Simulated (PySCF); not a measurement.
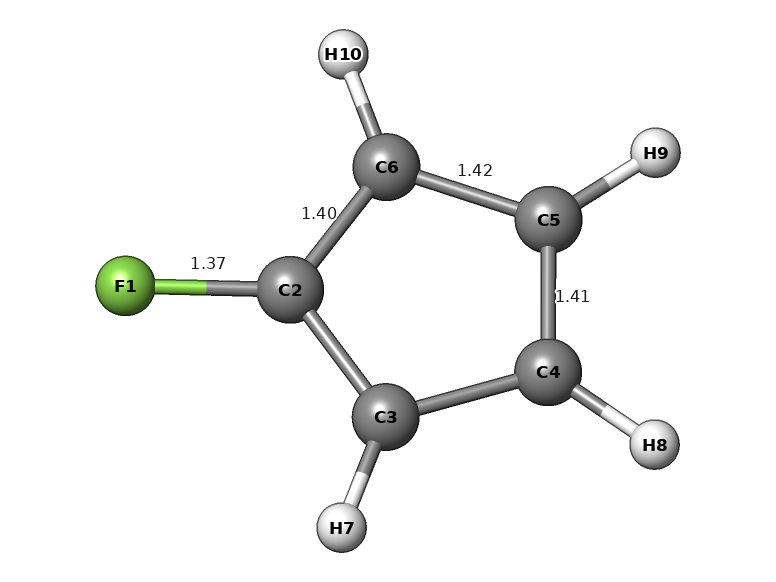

Bond lengths are marked in Å; every bond is drawn as one stick. State: charge −1, singlet. The geometry was computed by an optimisation with PBE0-D3(BJ)/def2-SVP. No frequency run is at hand to confirm it as a minimum.

Q: Which of the marked bonds are single, double, triple or aromatic?

A: F1–C2 single; C2–C6 aromatic; C4–C5 aromatic; C5–C6 aromatic. This is one Lewis structure.

Q: Give the structure as SMILES.

A: Fc1ccc[cH-]1

Cost: the PBE0-D3(BJ)/def2-SVP geometry optimisation behind this (10 atoms in its input) needed 20 s of wall time on one thread (processor not recorded).
